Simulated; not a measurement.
# The band structure of PbI₂

A single layer of PbI₂ with a hexagonal cell, 3.7 Å from its lowest to its highest nuclei; a = 4.662 Å in the plane. These bands were computed with PBE and spin–orbit coupling (a plane-wave cutoff of 420 eV and 6 × 6 × 1 k-points). Dots are the computed points. Zero is the top of the valence band.

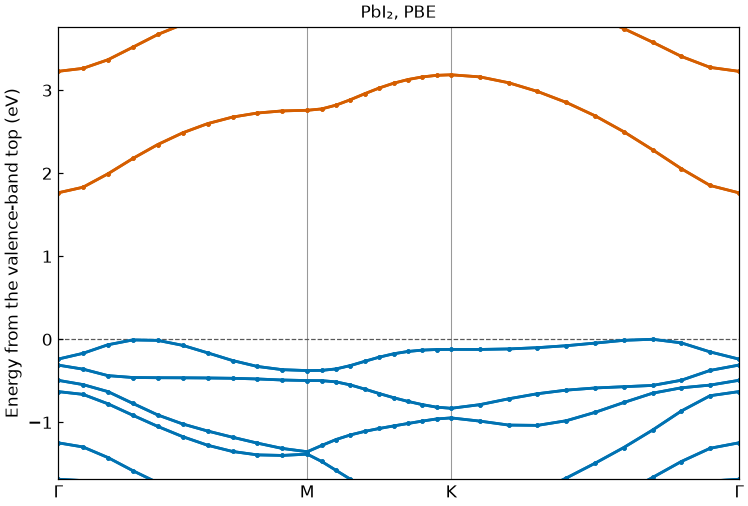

On the lines shown, the highest filled state is between Γ and K (about 30 % of the way from Γ), the lowest empty one at Γ. The gap between them is 1.76 eV and indirect; the smallest vertical gap is 2.00 eV, between Γ and M (about 10 % of the way from Γ). Another maximum, between Γ and M (about 30 % of the way from Γ), lies only 8 meV lower. PBE as a rule gives too small a gap, so the measured one is probably larger.

| point | highest filled (eV) | lowest empty (eV) | difference (eV) |
| --- | --- | --- | --- |
| Γ | −0.24 | 1.76 | 2.00 |
| M | −0.38 | 2.76 | 3.13 |
| K | −0.12 | 3.19 | 3.31 |

Cost of the run (SCF and bands, PBE, spin-orbit, PbI2, 3 atoms, k-mesh 6×6×1, cutoff 420 eV): 7.1 s of wall time on 1 × NVIDIA H100 80GB HBM3 (shared by up to 6 runs) with 3 threads of AMD EPYC 7R13 (Zen 3), shared host.
